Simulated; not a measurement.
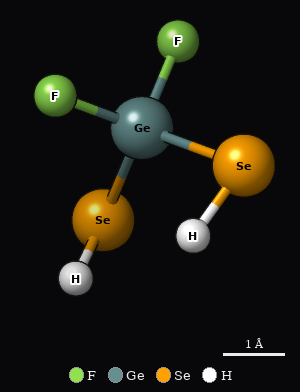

Starting structure of GeH₂Se₂F₂. Style: ball-and-stick. Shown from a free direction.

The start comes from PBE-D4/def2-SVP.

Method: RKS PBE0-D4/def2-TZVP.

The input:
```yaml
crystal:
  periodic: [false, false, false]
  atoms:
    - {symbol: F, position_ang: [1.211588, -1.438507, 1.440977]}
    - {symbol: Ge, position_ang: [0.243586, -0.545594, 0.291514]}
    - {symbol: F, position_ang: [-0.648575, -1.760386, -0.601776]}
    - {symbol: Se, position_ang: [-1.260869, 0.747010, 1.559671]}
    - {symbol: Se, position_ang: [1.762242, 0.533028, -1.148215]}
    - {symbol: H, position_ang: [-1.869079, 1.260471, 0.302239]}
    - {symbol: H, position_ang: [0.622306, 1.136078, -1.890010]}
basis:
  gaussian: {orbitals: def2-TZVP}
hamiltonian: {xc: pbe0, dispersion: d4}
relax: {f_tol: 0.005, max_steps: 150}
```

Run as
```bash
dft run in.yaml --threads 4 --pin off --events-out ev --progress --plain --max-ram 11315MiB
```

Where does the relaxation end?

The energy falls by 9.02 kJ/mol in 24 accepted moves (30 points after the start). Largest force component: 0.54 eV/Å at the start, 0.0013 eV/Å at the end. The line search rejected the trial steps at points 3, 6, 11, 17, 22, 24 of the run, counted from 0. H6 moves most after the best rigid fit: 1.29 Å. By element the largest moves are H 1.29 Å, Se 0.76 Å, F 0.28 Å, Ge 0.21 Å. Near-neighbour distances that change, for instance: Ge2–Se4 2.354 → 2.322 Å, Ge2–F3 1.752 → 1.726 Å, F1–Ge2 1.748 → 1.724 Å, Se4–H6 1.488 → 1.470 Å. Bond angles that change, for instance: F1–Ge2–Se4 106.3° → 112.7°, Se4–Ge2–Se5 119.3° → 115.5°, F3–Ge2–Se5 109.5° → 113.2°. Among other motions, groups turn about Ge2–Se4 by about 90°. Cost: 2.8 min on 4 threads of Arm Neoverse V2, on a shared host.

Final geometry:

```xyz
7

F     1.0026   -1.3289    1.3824
Ge    0.2340   -0.3821    0.1640
F    -0.8030   -1.5221   -0.6129
Se   -1.1213    1.2849    1.0453
Se    1.9644    0.3519   -1.1938
H    -2.2433    0.3380    1.1250
H     1.0278    1.1904   -1.9555
```

The end point in the same view:

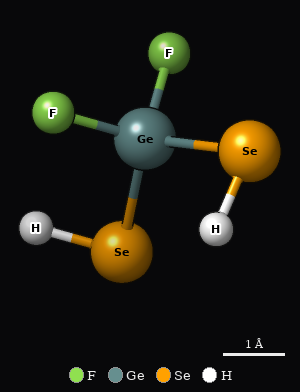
